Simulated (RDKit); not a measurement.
# CH7FN2OSi (SMILES NC(O)(F)N[SiH3]) at MMFF94

Wanted: a structure relaxation of CH7FN2OSi. 

The results are computed with RDKit 2026.09.1.

2 further runs of the same task are left out: 2 set aside as unsound or not needed.

## Step 1: The system as given

CH7FN2OSi: 13 atoms, total charge 0, spin state singlet. SMILES: `NC(O)(F)N[SiH3]`. All atoms were displaced at random from a relaxed shape. The run starts from this shape.

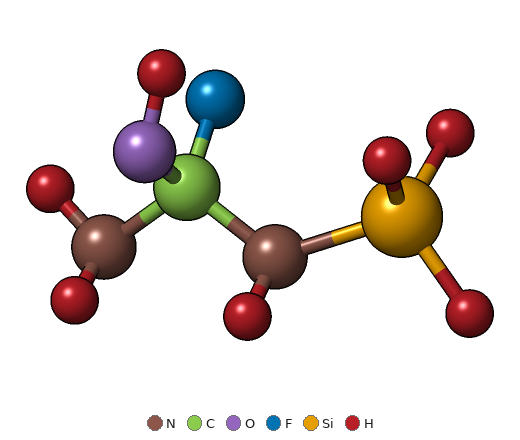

Viewed from a chosen angle; nitrogen brown, carbon green, oxygen purple, fluorine blue, silicon amber, hydrogen red.

## Step 2: A structure relaxation at MMFF94

File mol.xyz:

```xyz
13

N      0.010376    -1.782526    -1.077343
C     -0.196066    -0.786067    -0.071924
O      0.572074    -1.120010     0.993303
F     -1.391392    -0.767509     0.410907
N      0.183438     0.458824    -0.598219
Si    -0.147470     1.985720     0.125508
H     -0.427966    -2.598494    -0.678995
H      1.000079    -1.874717    -1.190182
H      0.001922    -1.073250     1.799686
H      1.161117     0.385317    -0.813946
H      0.489634     1.963136     1.482438
H      0.467353     3.037492    -0.694653
H     -1.684986     2.164914     0.320217
```

File run.py:

```python
# MMFF94 minimise with RDKit
import json
import numpy as np
from rdkit import Chem
from rdkit.Chem import AllChem
from rdkit.Chem import rdDetermineBonds

m = Chem.MolFromXYZFile("mol.xyz")
rdDetermineBonds.DetermineBonds(m, charge=0)
print("perceived SMILES:", Chem.MolToSmiles(Chem.RemoveHs(m)))
symbols = [a.GetSymbol() for a in m.GetAtoms()]
start = m.GetConformer().GetPositions().copy()

props = AllChem.MMFFGetMoleculeProperties(m, mmffVariant="MMFF94")
ff = AllChem.MMFFGetMoleculeForceField(m, props)
e0 = ff.CalcEnergy()
print(f"start   E = {e0:.5f} kcal/mol")
path, flag, n = [], 1, 0
while flag and n < 500:
    flag = ff.Minimize(maxIts=10, forceTol=0.0001)
    n += 10
    path.append((n, ff.CalcEnergy(), m.GetConformer().GetPositions().tolist()))
    print(f"{n:5d}   E = {path[-1][1]:.5f} kcal/mol")
print("converged" if flag == 0 else "iteration limit reached")
final = m.GetConformer().GetPositions()
for a, p in zip(symbols, final):
    print(f"{a:<2} {p[0]:11.5f} {p[1]:11.5f} {p[2]:11.5f}")
print(f"energy gained {e0 - path[-1][1]:.4f} kcal/mol")
json.dump(dict(symbols=symbols, start=start.tolist(), start_energy=e0, energy=path[-1][1], final=final.tolist(), path=path, success=flag == 0), open("results.json", "w"))
```

Command:

```bash
python run.py
```

The log of the run:

```text
perceived SMILES: N[C@](O)(F)N[SiH3]
start   E = -261.99507 kcal/mol
   10   E = -268.53322 kcal/mol
   20   E = -268.85378 kcal/mol
   30   E = -268.88247 kcal/mol
   40   E = -268.88601 kcal/mol
   50   E = -268.88709 kcal/mol
   60   E = -268.88735 kcal/mol
   70   E = -268.88747 kcal/mol
   80   E = -268.88753 kcal/mol
   90   E = -268.88756 kcal/mol
  100   E = -268.88756 kcal/mol
converged
N     -0.02005    -1.73061    -1.07183
C     -0.17749    -0.77244    -0.04598
O      0.62985    -1.13623     1.01983
F     -1.44645    -0.80918     0.39515
N      0.16906     0.48067    -0.58019
Si    -0.15410     1.96450     0.14473
H     -0.41500    -2.58876    -0.70485
H      0.97636    -1.89684    -1.14057
H      0.00507    -1.08207     1.76083
H      1.14755     0.42545    -0.82049
H      0.49322     1.96874     1.47507
H      0.44490     3.01933    -0.70227
H     -1.61482     2.15026     0.27736
energy gained 6.8925 kcal/mol
```

Wall time 0.14 s (1 thread of Intel Xeon 6975P-C (Granite Rapids), shared host).

The path in brief:

| step | energy from the first frame kept (eV) |
| --- | --- |
| 10 | 0.0000 |
| 20 | -0.0139 |
| 30 | -0.0151 |
| 40 | -0.0153 |
| 50 | -0.0153 |
| 60 | -0.0154 |
| 70 | -0.0154 |
| 80 | -0.0154 |
| 90 | -0.0154 |
| 100 | -0.0154 |

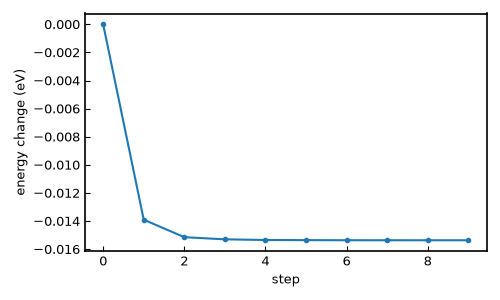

Energy along the run.

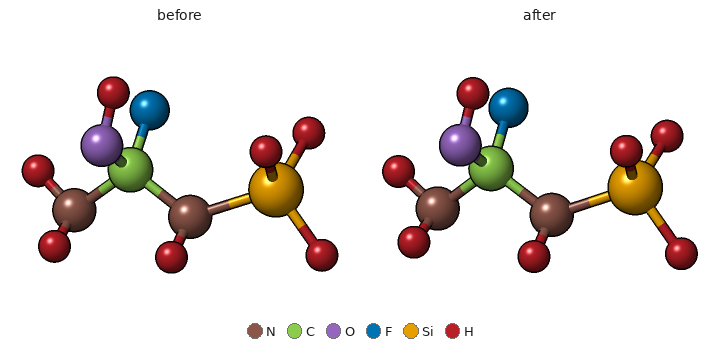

Before and after, at one scale.

After the run. Bond lengths: N1–C2 1.413 Å, C2–O3 1.386 Å, C2–F4 1.344 Å, C2–N5 1.406 Å, N5–Si6 1.683 Å, N1–H7 1.013 Å, N1–H8 1.013 Å, O3–H9 0.971 Å, N5–H10 1.009 Å, Si6–H11 1.479 Å, Si6–H12 1.479 Å, Si6–H13 1.478 Å. Some angles: N1–C2–O3 108.4°, N1–C2–F4 109.0°, N1–C2–N5 107.5°, O3–C2–F4 106.9°, O3–C2–N5 112.5°, F4–C2–N5 112.5°, C2–N5–Si6 125.1°, C2–N1–H7 105.5°, C2–N1–H8 105.7°, C2–O3–H9 101.4°.

## Step 3: Summary of results

At MMFF94:

| quantity | value |
| --- | --- |
| steric energy (arbitrary zero) | -0.42850 Eh |

At the final geometry: Bond lengths: N1–C2 1.413 Å, C2–O3 1.386 Å, C2–F4 1.344 Å, C2–N5 1.406 Å, N5–Si6 1.683 Å, N1–H7 1.013 Å, N1–H8 1.013 Å, O3–H9 0.971 Å, N5–H10 1.009 Å, Si6–H11 1.479 Å, Si6–H12 1.479 Å, Si6–H13 1.478 Å. Some angles: N1–C2–O3 108.4°, N1–C2–F4 109.0°, N1–C2–N5 107.5°, O3–C2–F4 106.9°, O3–C2–N5 112.5°, F4–C2–N5 112.5°, C2–N5–Si6 125.1°, C2–N1–H7 105.5°, C2–N1–H8 105.7°, C2–O3–H9 101.4°. The optimisation took 100 steps and changed the energy by -0.299 eV.
